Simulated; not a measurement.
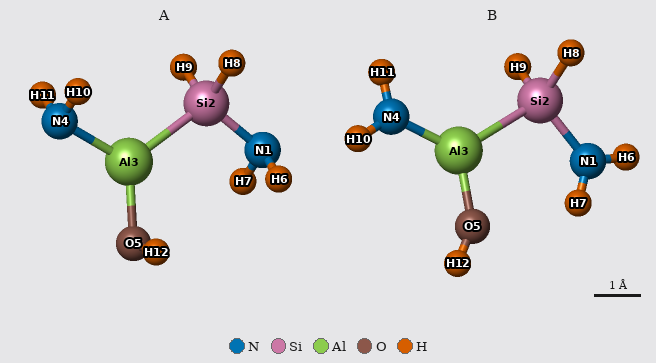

Two geometries of AlSiN2H7O, drawn at one scale. One is the start of a relaxation, the other its converged end. The picture is a ball-and-stick view, seen at a tilt.

Computed with an electronic-structure code, UKS PBE0-D4/6-31G. (collinear spin; force threshold 0.02 eV/Å; at most 40 steps)

**Which geometry has the lower energy?**

Structure B is the relaxed one. The run prepares the start of a later molecular dynamics calculation, from a guessed geometry. The atom that moves furthest after the best rigid fit is H10 (1.51 Å). Largest moves by element: H 1.51 Å, O 0.55 Å, Al 0.30 Å, N 0.27 Å, Si 0.16 Å. Among the contacts that change: Al3–N4 1.984 → 1.792 Å, Al3–O5 1.819 → 1.721 Å, Si2–Al3 2.358 → 2.437 Å, N1–H6 1.079 → 1.006 Å. Bond angles that change, for instance: Al3–O5–H12 103.8° → 145.4°, Al3–N4–H11 100.4° → 123.5°, Al3–N4–H10 105.4° → 125.0°. Among other motions, groups turn about Al3–O5 by about 90°. Over 22 accepted moves (24 points after the start) the energy falls by 2.270 eV. Largest force component: 4 eV/Å at the start, 0.013 eV/Å at the end. The line search rejected the trial steps at points 5, 13 of the run, counted from 0.

Limits of the set-up: the basis has no polarisation functions, which atoms past neon need.

Run time: the PBE0-D4/6-31G relaxation behind this (12 atoms in its input) took 2.9 min of wall time on one thread of Arm Neoverse V2, with a peak memory of 0.22 GiB. Launch command: `dft run input.yaml --threads 1 --pin off --max-ram 2048MiB --backend cpu --events-out ev --progress --plain --runs-dir out`. The host was shared, so the time is rough. The program was a development build.
